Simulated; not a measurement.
**C₂HAlB (SMILES [BH]1[C]2=[C-][Al]12) (charge −1): density, localisation and related maps**

Input file:

```
basis:
  gaussian:
    orbitals: def2-TZVPD
crystal:
  periodic: [false, false, false]
  atoms:
    - {symbol: C, position_ang: [-0.095904, 0.634105, 0.642917]}
    - {symbol: C, position_ang: [0.090714, 0.190900, 1.847214]}
    - {symbol: Al, position_ang: [1.850096, -0.281395, 0.531409]}
    - {symbol: B, position_ang: [0.367724, 0.811331, -0.735211]}
    - {symbol: H, position_ang: [-0.133470, 1.336810, -1.696950]}
total_charge: -1
magnetization:
  spin_polarized: false
  initial_magnetization: 0
hamiltonian:
  xc: {name: PBE0}
output: {forces: true, orbitals: {seedname: orbitals}}
```

Run with:

```sh
dft run input.yaml --threads 1 --pin off --max-ram 2610MiB --events-out events.jsonl --progress --plain --runs-dir runs
```

Geometry: B3LYP-D3(BJ)/def2-SVPD.

Level of theory: isolated molecule in a Gaussian basis; Kohn-Sham density functional theory, functional PBE0.

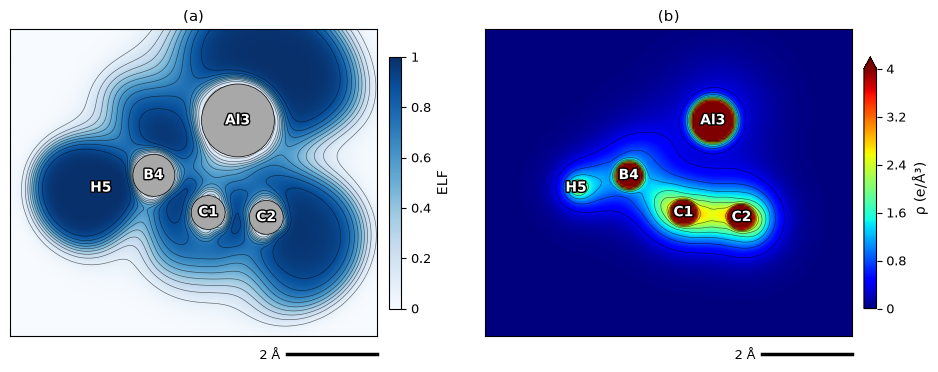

Figure 1. (a) ELF; (b) total electron density on the molecular plane. Grey discs cover the atomic cores in the ELF map.

> What do the fields say about this system?

The plane passes through C, Al, B and H nuclei. C–C (1.30 Å): ρ at the midpoint is about 2.5 e/Å³; the ELF peaks at about 0.90 between the atoms; a short, multiple covalent bond. C–B (1.46 Å): ρ is about 1.6 e/Å³ halfway; the ELF peaks at about 0.90 between the atoms: a covalent bond. C–Al (2.15 Å): ρ at the midpoint is about 0.4 e/Å³; the ELF peaks at about 0.65 in the valence shell of C, 0.7 Å from its nucleus, and is about 0.40 at the midpoint. Al–B (2.24 Å): ρ is about 0.44 e/Å³ halfway; the ELF peaks at about 0.85 between the atoms, as expected for a covalent bond. B–H (1.21 Å): ρ at the midpoint is about 1.2 e/Å³; the ELF climbs to about 1 towards the hydrogen, as it does in any bond to H; a covalent bond by its length. The ELF also peaks beside C2, away from the bonds: lone-pair regions.

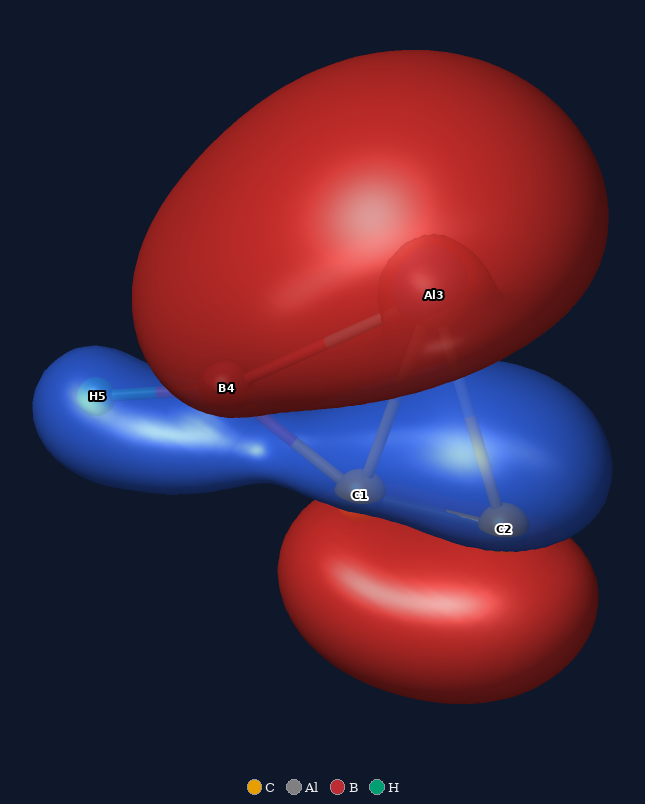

Figure 2. The HOMO−1 at ±0.08 Å⁻³ᐟ² (blue and red are the two phases), seen at a tilt.

> Describe this orbital and give its energy.

By Hirshfeld shares it lies mainly on Al3 (about 50 %), C2 (about 20 %), B4 (about 15 %) and C1 (about 15 %); it is symmetric in the molecular plane (an in-plane orbital: σ, lone-pair or in-plane π type). Its energy is −1.61 eV.

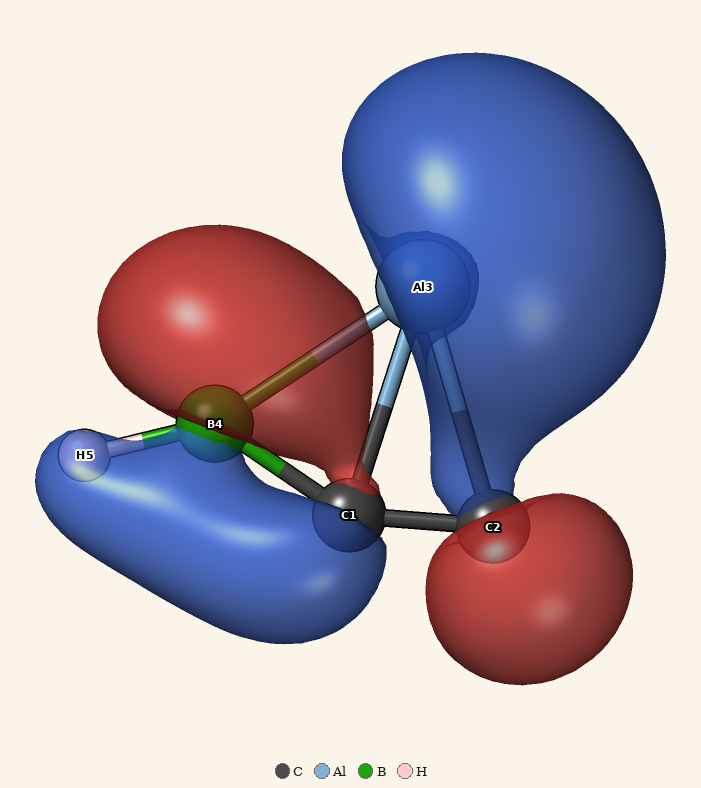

Figure 3. The HOMO at ±0.08 Å⁻³ᐟ² (blue and red are the two phases), seen across its widest extent.

> What is the character of this orbital?

It lies mainly on Al3 (about 50 %), B4 (about 25 %), C2 (about 15 %) and C1 (about 10 %); it is symmetric in the molecular plane (an in-plane orbital: σ, lone-pair or in-plane π type). Its energy is −0.53 eV.

Run time: the run behind this (5 atoms in its input) took 2.9 s of wall time on one thread of Intel Xeon 6975P-C (Granite Rapids). The host was shared with other jobs. The program was a development build.
